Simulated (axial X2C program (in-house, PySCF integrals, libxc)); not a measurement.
# Run report: IFe, relativistic diatomic calculation

System: IFe, single determinant with Ω = 9/2.
Method: PBE0, two-component X2C with atomic mean-field Coulomb and Gaunt terms, I dyall-cv3z, Fe dyall-cv3z (cores contracted) (axial X2C program (in-house, PySCF integrals, libxc)).

**Input file**
```
{"zs": [53, 26], "q": 0, "bas": ["dyall-cv3z", "dyall-cv3z"], "levels": ["PBE0", "HF", "r2SCAN"], "cc": true, "r0": 2.49, "thr": -2.0, "nmax": 90, "npts": 10, "nst": 2, "ntry": 6}
```

The line is the task of a batch: nuclear charges, charge, bases, the levels to run, a first guess of the distance and further settings. This report covers PBE0 with spin-orbit coupling. The log is that of the reference distance 2.545 Å.

Hardware: 1 thread of Intel Xeon @ 2.60GHz (Ice Lake), 24 GiB of memory available, shared host.

The run was one of a batch that the task file lists, launched with:
```bash
python <driver script> task.json out
```

**Output**
```
two-component X2C + atomic mean field  PBE0
basis functions 232  fitting functions 1227  grid points 5800
iter        total energy     max residual
   1      -8384.149944349     2.95e+00
   2      -8384.525875840     4.56e-02
   3      -8384.526838498     7.63e-03
   4      -8384.527156080     9.19e-03
   5      -8384.527174579     1.56e-03
   6      -8384.527205318     3.34e-03
   7      -8384.527212209     1.16e-03
   8      -8384.527213135     1.99e-04
   9      -8384.527213281     2.48e-04
  10      -8384.527213331     1.73e-05
  11      -8384.527213338     2.90e-05
  12      -8384.527213344     7.11e-06
converged
one-electron -12074.33701999  Coulomb 3646.79732515  exact exchange -58.78931653  xc functional -180.04921385  nuclear repulsion 286.52502815  atomic mean-field constant -4.67401628
```

**The points of the curve**

```csv
R (Å),E (hartree),"dipole (D; origin at the first atom, positive when the second is positive)",highest filled (eV),lowest empty (eV)
2.392,−8384.523197,1.41,−5.55,−3.18
2.469,−8384.526383,1.83,−5.68,−3.23
2.545,−8384.527213,2.26,−5.81,−3.29
2.634,−8384.525977,2.76,−5.94,−3.37
2.723,−8384.523034,3.25,−6.06,−3.46
```

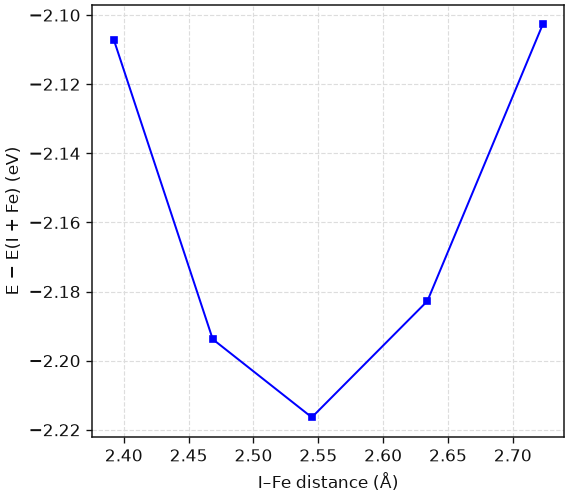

Figure 1. Energy at 5 bond lengths, for one set of occupations held fixed; the line joins the points. A polynomial of degree 3 through 5 points gives rₑ = 2.539 Å, ωₑ = 242.8 cm⁻¹ and Bₑ = 0.06736 cm⁻¹. The minimum lies 2.22 eV below I + Fe, each computed as one determinant at the same level.

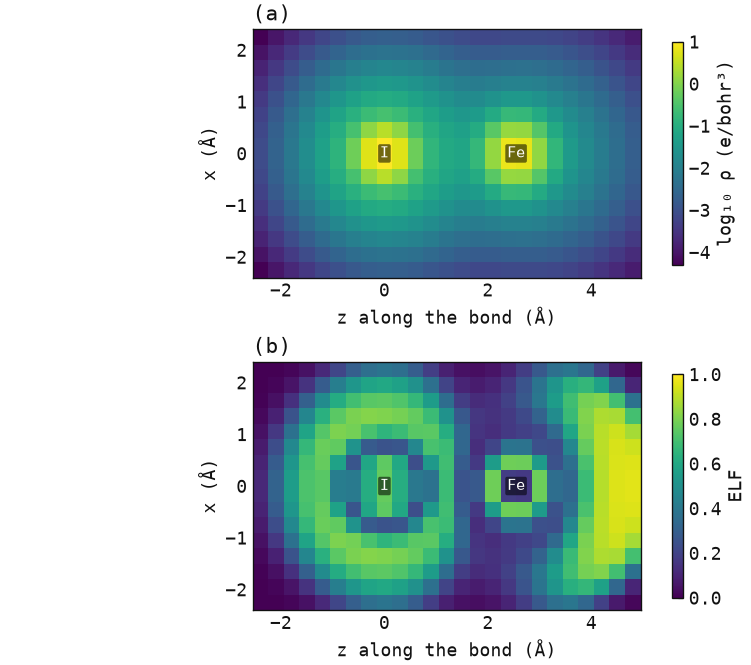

Figure 2. (a) electron density on a logarithmic scale; (b) electron localisation function, in a plane that holds the axis, at 2.54 Å, on points 0.3 Å apart (one half computed, the other mirrored); the structure near the nuclei is finer than these points.

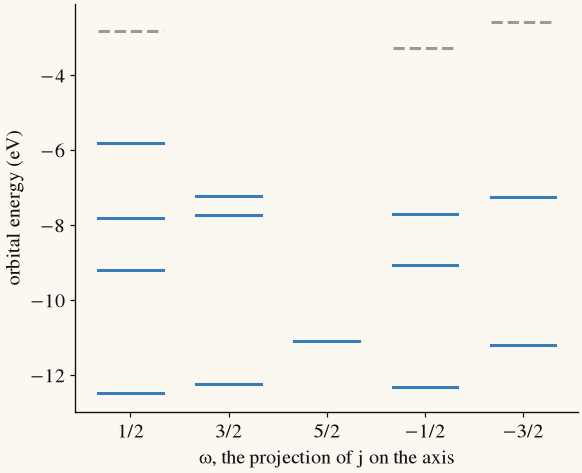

Figure 3. Orbital energies near the frontier at 2.54 Å, filled (solid) and empty (dashed). The highest filled spinor (1/2; 49 % Fe s, 29 % Fe p) lies at −5.81 eV, the lowest empty one (−1/2; 61 % Fe d, 36 % Fe s) at −3.29 eV.

**Results in brief**

```tsv
quantity	value
outcome	converged
bond length rₑ	2.539 Å
ωₑ	242.8 cm⁻¹
energy at the minimum	−8384.52722 hartree
depth below the fragments	2.22 eV
wall time	11 s
peak memory	0.96 GiB
```

**Remarks**

Caveats: 5 of the 10 points asked for were kept.
